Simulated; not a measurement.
# Single-point calculation of Te

The run: single-point calculation of Te (1 atom in the cell). Method and program: DFT, r2SCAN, plane waves (500 eV) with PAW, scalar-relativistic, no spin polarisation.

The geometry comes from this level: r2SCAN. It belongs to a series of runs on one base structure; here: coarser mesh.

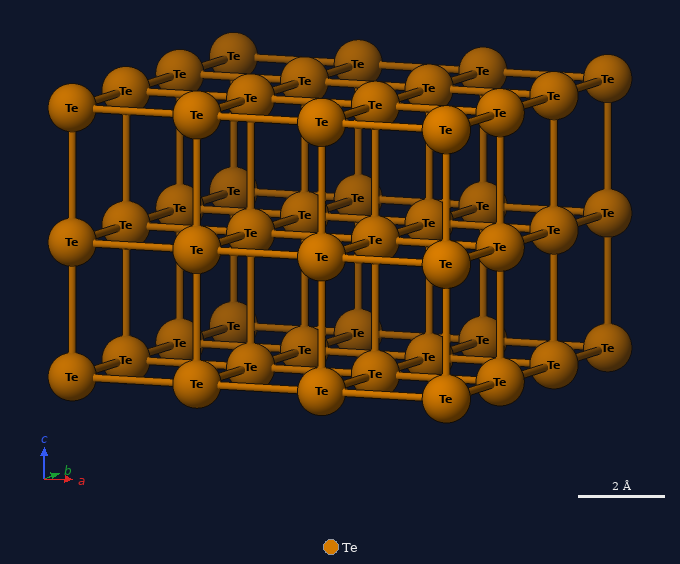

The structure (ball-and-stick view of the cell of the calculation, repeated 3 × 3 × 2, seen slightly off an axis). Near neighbours in the crystal (not all of them lie inside the picture): Te has 6 Te at 3.19 Å.

## Input
```yaml
crystal:
  lattice:
    - [3.1890901194, 0.0, 0.0]
    - [0.0, 3.1890901194, 0.0]
    - [0.0, 0.0, 3.1890901194]
  atoms:
    - { symbol: Te, position: [0.0, 0.0, 0.0] }
hamiltonian:
  xc: r2scan
  pseudopotentials:
    kind: paw
    paw:
      Te: "pseudopotentials/Te.paw"
basis:
  ecutwfc: 500
  fft_grid_basis: typed
kpoints:
  mp_grid: { grid: [5, 5, 5], shift: [0, 0, 0] }
magnetization:
  spin_polarized: false
scf:
  occupations: { method: fermi_dirac, width: 0.1 }
output:
  write_density: true
  write_potential: true
  elf: true
  volumetric_format: npy
```

Launched with:
```bash
dft run input.yaml --threads 4 --pin off --max-ram 8192MiB --backend cpu --events-out ev --progress --plain --runs-dir out
```

## Log
```
Engine: dft, aarch64-unknown-linux-gnu
Pseudopotentials: kind: paw
Pseudopotential: Te, paw, valence charge 16, recommended cutoff 500 eV (meta_gga), [file]
Functional definition: r2SCAN
  parameter k0 = 0.174
  parameter k1 = 0.065
  parameter a1 = 4.9479
  exchange = r2scan_x(k0 = k0, k1 = k1, a1 = a1)
  correlation = r2scan_c
Crystal: 1 atoms, lattice volume = 32.434 Å³
Basis set: ecut = 500 eV, 799 PW (Γ), exchange–correlation on 96×96×96 points (64 copies of the dense FFT grid, shifted against one another)
Bands: 12, of which v1, the nominal top of the filled ones, is band 8 counted from 1 (7 counted from 0)
Symmetry: 48 space group operations
Space group: Pm-3m (ITA 221), of the structure as read, at distance tolerance 3.2e-5 Å
k-points: 10 of 125
Non-local potential: Te, projectors of the file, l = 0: 2, l = 1: 2, l = 2: 2, l = 3: 2
PAW form: soft (Blöchl's): semilocal exchange-correlation on the pseudo side does not see the compensation charge
PAW frozen core: Te, regenerated for the run's functional (the file was generated under x = pbe(κ = 0.804, μ = 0.2195149727645171), c = pbe(β = 0.06672455060314922))
PAW one-centre angular grid: Te, 590 points (default); XC on 160 Gauss nodes
Initial density: superposition of atomic densities (neutral atoms: chi_scale 0, normalization atom), corrected by the library's trained network
Initial wavefunctions: pseudopotential atomic-orbital guess
Functional: x = r2scan, c = r2scan; τ floored in thin density (d = 2e-4 eV/Å³)
SCF iter   1: F=—  HF=-6994.578860 eV  |F-HF|=—  |Δ(HF+E_count)|=         —  Δρ=3.15e-3  dr2=1.88e-3  dr2_τ=1.79e-4  ethr=1.77e-3  ⟨swp⟩=5.5  Hψ=770  notcnv=0
preconditioner: auto → LDOS  [insulator: Δε(μ)=0.433 eV  Ē_g=12.783 eV  σ=0.100 eV  W_gap=0.78  n_scr=6 (ndim 8)  ℏωp=16.0 eV  f_vac=0.020  D(μ)=0.79/eV (n_scr^D=6)  ε∞_Penn≈2.6  β→1.0]
SCF iter   2: F=—  HF=-6994.583286 eV  |F-HF|=—  |Δ(HF+E_count)|=   4.43e-3  Δρ=8.05e-4  dr2=1.30e-4  dr2_τ=3.10e-6  ethr=1.17e-5  ⟨swp⟩=2.6  Hψ=316  notcnv=0  defer=1
SCF iter   3: F=—  HF=-6994.583366 eV  |F-HF|=—  |Δ(HF+E_count)|=   8.03e-5  Δρ=2.86e-4  dr2=2.29e-5  dr2_τ=2.23e-7  ethr=8.11e-7  ⟨swp⟩=2.0  Hψ=197  notcnv=0  defer=1
SCF iter   4: F=—  HF=-6994.583355 eV  |F-HF|=—  |Δ(HF+E_count)|=   1.15e-5  Δρ=4.52e-5  dr2=2.83e-7  dr2_τ=1.34e-8  ethr=1.43e-7  ⟨swp⟩=2.0  Hψ=197  notcnv=0  defer=1
iter 5 did not close the SCF: its close was put off for the readings that it lacked (scf_convergence_deferred on its scf_iter line)
SCF iter   5: F=-6994.583356 eV  HF=-6994.583356 eV  |F-HF|=8.03e-9  |Δ(HF+E_count)|=   8.61e-7  Δρ=4.88e-6  dr2=3.88e-9  dr2_τ=2.81e-10  ethr=1.77e-9  ⟨swp⟩=2.0  Hψ=196  notcnv=0  defer=1
SCF iter   6: F=-6994.583356 eV  HF=-6994.583356 eV  |F-HF|=4.37e-11  |Δ(HF+E_count)|=   8.73e-9  Δρ=2.49e-7  dr2=1.05e-11  dr2_τ=1.25e-12  ethr=2.42e-11  ⟨swp⟩=2.3  Hψ=543  notcnv=0
SCF 1 converged in 6 iterations: F = -6994.583356 eV  dr2 = 1.05e-11
  greatest PAW one-centre occupation: 0.997 electrons in one spin orbital (limit 2), on the Te atom at site 0 (counted from 0), in its partial waves of l = 2
SCF converged after 6 iterations
Free energy (F): -6994.583356 eV
Harris-Foulkes:  -6994.583356 eV  (|F-HF|=4.37e-11)
Internal energy: -6994.555082 eV  (E = F + TS)
E sigma→0 (E₀):  -6994.569219 eV
Entropy (-TS):   -0.028274 eV (-28.274 meV/atom)
Fermi energy:    9.000718 eV
--- Per-component energies (eV) ---
  E_band       = -268.970037
  E_kinetic    = 179.452339
  E_local      = -1203.439255  (includes V_loc(G=0)·N_el)
  E_nonlocal   = -310.604556
  E_hartree    = 780.431828
  E_xc         = -114.590108
  E_vxc        = -111.043117  (∫ρ·V_xc dr)
  E_paw        = -4686.256287  (= ΣΔE_a)
  E_vpaw       = -391.061277  (= ΣTr[D̂ρ^β])
  E_aug_tail   = -0.000038  (compensation charges beyond the density's cutoff)
  E_vtau       = 6.862122  (kinetic-family band-sum trace: ∫τ·v_τ [+ j·A + Jᵃ·Aᵃ] dr)
  E_ewald      = -1639.833860
  E_core_change = 0.284855  (= ΣΔE_core)
  E_smearing   = -0.028274  (= −TS)
  E_closure    = 0.000000  (closes the sum)
  Σ components = -6994.583356   (vs F -6994.583356, Δ=0.00e0)
--- Band table (eV; the first three rows and the last of 10) ---
  k-point 0: bands = ["-29.0100", "-29.0100", "-28.9424", "-28.9424", "-28.9424", "-4.9055", "10.6221", "10.6221", "10.6221", "15.8234", "15.8234", "16.6544"]
  k-point 1: bands = ["-29.0093", "-28.9865", "-28.9484", "-28.9484", "-28.9419", "-4.4185", "7.1547", "11.0494", "11.0494", "16.2787", "16.8914", "20.5822"]
  k-point 2: bands = ["-29.0082", "-28.9582", "-28.9582", "-28.9483", "-28.9412", "-3.3130", "3.6364", "11.9057", "11.9057", "17.3998", "18.5101", "21.1738"]
  k-point 9: bands = ["-28.9744", "-28.9743", "-28.9743", "-28.9141", "-28.9141", "0.0211", "6.2833", "6.2833", "6.5976", "14.2780", "14.9603", "14.9603"]
```

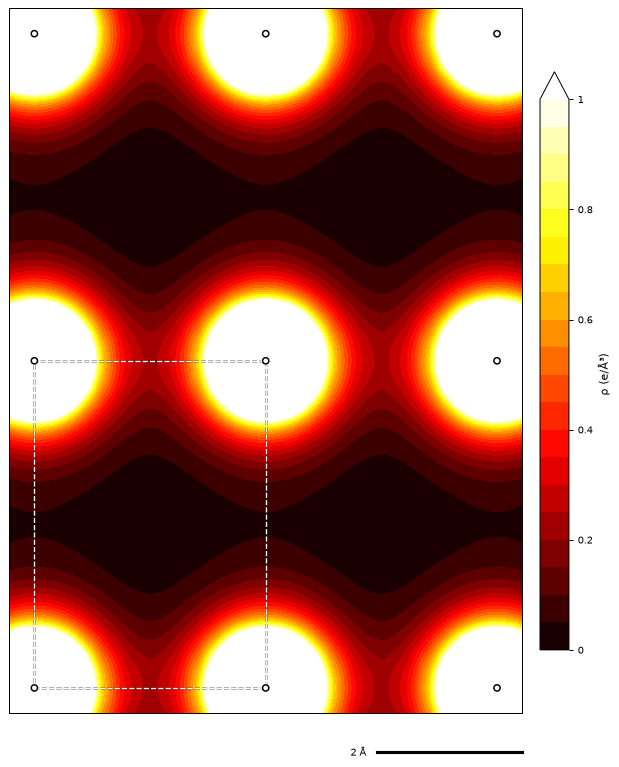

Valence pseudo-density on the (101) plane of the conventional cell. Circles mark the nuclei in the plane (Te). Atoms in the plane: Te. Te–Te (3.19 Å): ρ is about 0.24 e/Å³ halfway. Away from the nuclei the density in this plane falls to 0.02 e/Å³ at its lowest. In a PAW calculation such maps are meaningful between the atoms, not at the nuclei.

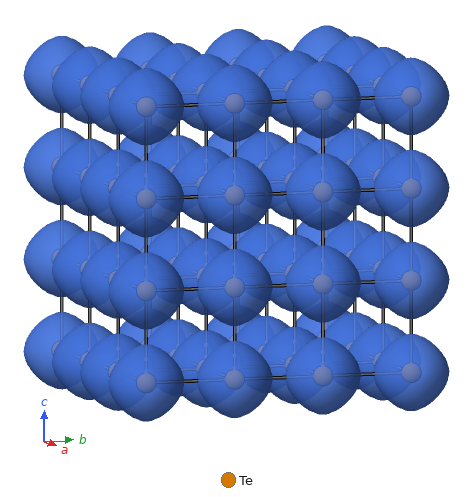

Isosurface of the valence pseudo-density at 0.3 e/Å³ (blue), seen slightly off an axis. Sticks mark near contacts. The outline is the cell set on symmetry axes. At this value the density breaks into separate islands; it holds about 80 % of the electrons treated as valence. It is pinched off along the Te–Te (3.19 Å) contacts. On the grid the lowest density along these lines, outside the cores, is 0.24 e/Å³ (Te–Te, 3.19 Å).

## Key numbers

```tsv
quantity	value
outcome	converged
space group (tolerance 0.01 Å)	Pm-3m (221)
electrons treated	16
free energy	−6994.5834 eV
Fermi energy	9.001 eV
hardware	4 threads of Arm Neoverse V1, 24 GiB of memory available, shared host
wall time	0.71 s (CPU time 1.4 s)
peak memory	0.31 GiB
```
